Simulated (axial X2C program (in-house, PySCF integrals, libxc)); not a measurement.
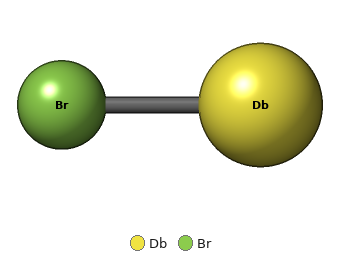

Figure 1. The molecule at the reference distance of 2.360 Å.

## Relativistic diatomic calculation for DbBr⁺

- system: DbBr⁺, single determinant with Ω = 5/2 (not the lowest found). The distance is the PBE0 minimum at charge 1.
- method: expectation values, HF and Kohn-Sham, two-component X2C with atomic mean-field Coulomb and Gaunt terms, Db dyall-cv3z, Br dyall-cv3z (cores contracted) (axial X2C program (in-house, PySCF integrals, libxc))

The input:
```
{"zs": [105, 35], "q": 1, "bas": ["dyall-cv3z", "dyall-cv3z"], "r0": 2.63, "levels": ["PBE0", "HF", "r2SCAN", "PBE", "TPSSh"], "nst": 2}
```

The line is the task of a batch: nuclear charges, charge, bases, the levels to run, a first guess of the distance and further settings. This report covers the levels named above. The log is that of the reference distance, started from orbitals converged before.

The run was one of a batch that the task file lists, launched with:
```bash
python <driver script> task.json out
```

Output:
```
two-component X2C + atomic mean field  PBE0
basis functions 324  fitting functions 1530  grid points 5801
iter        total energy     max residual
   1     -42248.117811944     6.02e-05
   2     -42248.117811945     1.50e-06
converged
one-electron -58688.96049402  Coulomb 16390.17246867  exact exchange -177.34067524  xc functional -545.79552660  nuclear repulsion 824.03654667  atomic mean-field constant -50.23013141
```

Expectation values by level of theory:

| quantity | PBE0 | HF | r2SCAN | PBE | TPSSh |
| --- | --- | --- | --- | --- | --- |
| effective field for an electron dipole moment (GV/cm) | 65.0 | 833 | 137 | 51.5 | 46.9 |
| field gradient at the first nucleus (a.u.) | −2.04 | −13.5 | −3.02 | −0.709 | −1.69 |
| field gradient at the second nucleus (a.u.) | 1.48 | 1.00 | 1.41 | 1.28 | 1.39 |
| A∥/gI, first nucleus (MHz) | 386 | 409 | 484 | 421 | 470 |
| A∥/gI, second nucleus (MHz) | −14.9 | −21.6 | −13.7 | −8.19 | −10.1 |

Each column comes from one determinant, in a basis with contracted cores. The levels disagree widely: the effective field runs from 46.9 to 833 GV/cm, A∥/gI at the second nucleus runs from −21.6 to −8.19 MHz and the field gradient at the first nucleus runs from −13.5 to −0.709 a.u. They may not all have settled in the same state, and these values aren't reliable properties of the molecule.

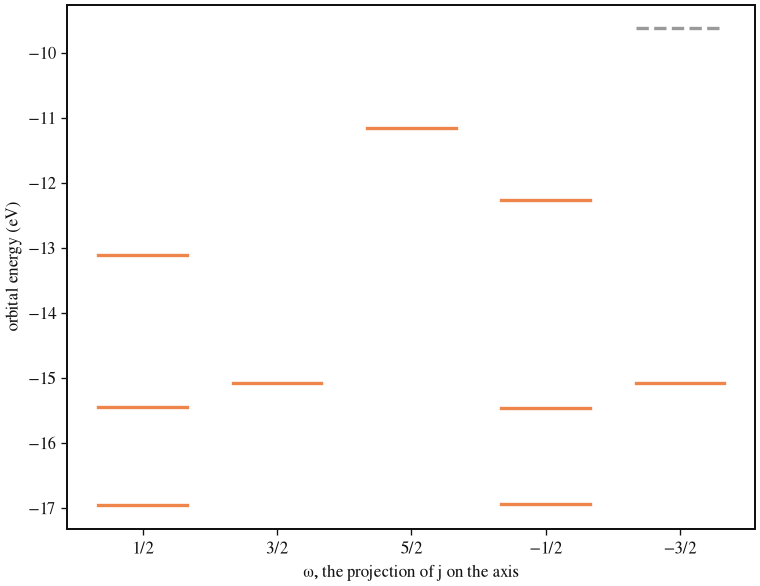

Figure 2. Orbital energies (PBE0) near the frontier at 2.36 Å, filled (solid) and empty (dashed). The highest filled spinor (5/2; 100 % Db d) lies at −11.17 eV, the lowest empty one (−3/2; 97 % Db d) at −9.63 eV.

Results in brief:

```tsv
quantity	value
outcome	converged; the levels of theory disagree widely
hardware	1 thread of Arm Neoverse N1, 98 GiB of memory available, shared host
wall time	31 s
peak memory	0.8 GiB
```
